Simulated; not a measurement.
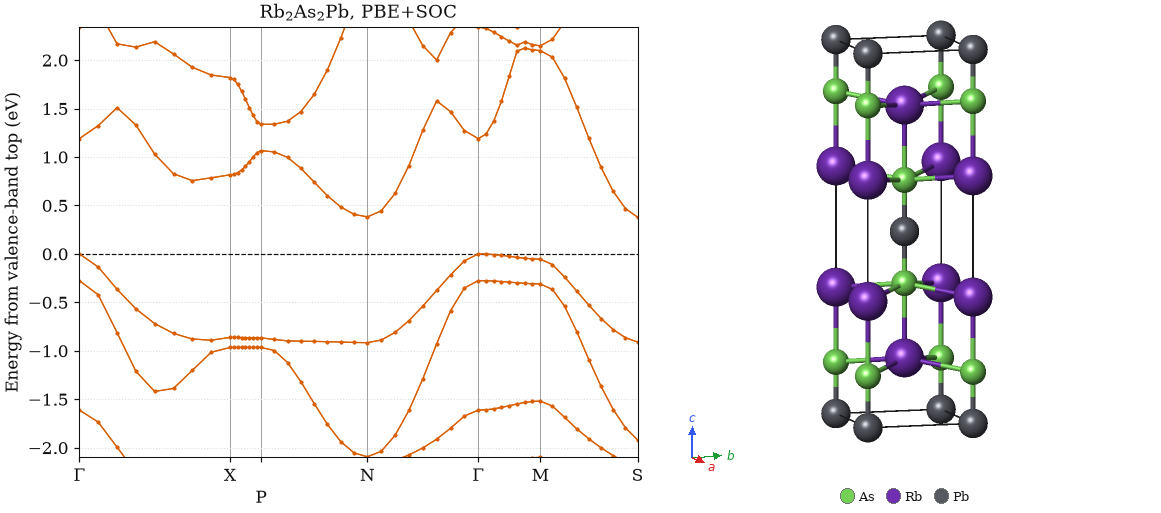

Band structure, beside the structure. Energies are counted from the top of the valence band. The path runs straight from each named point to the next.

System: Rb2As2Pb, space group I4/mmm (No. 139), 5 atoms in the cell, a structure borrowed from another compound.

```
As Rb Pb
1.0
     0.00000    4.47136    0.00000
     4.47136    0.00000    0.00000
     2.23568    2.23568   -7.68144
As Rb Pb
2 2 1
Direct
  0.13800 0.13800 0.72400
  0.86200 0.86200 0.27600
  0.33800 0.33800 0.32400
  0.66200 0.66200 0.67600
  0.00000 0.00000 0.00000
```

DFT with PBE, PAW plane waves, spin-orbit coupling, 8×8×5 k mesh, 420 eV cutoff.

Is there a gap? Give its size, its kind and where the band edges lie.

Answer. The material is gapped. The gap along this path is 0.38 eV and indirect, from the valence-band top at Γ to the conduction-band bottom at S; the smallest direct gap is 1.19 eV, at Γ.

How much do the top valence band and the lowest conduction band disperse along the path?

Answer. The top valence band spans 0.9 eV and the lowest conduction band 1.7 eV.

What are the direct gaps at Γ, M and S?

Answer. The direct gaps are 1.19 eV at Γ, 2.15 eV at M and 1.29 eV at S.

The structure was built from a prototype or by substitution, so it need not be a known phase. The atoms aren't at rest in this cell (largest force 7.9 eV/Å), so the relaxed material can differ. The cell is at 22 GPa in this functional.

Cost: the run behind this (5 atoms in its input) needed 1.8 min of wall time on 2 threads (processor not recorded). The program was a development build.
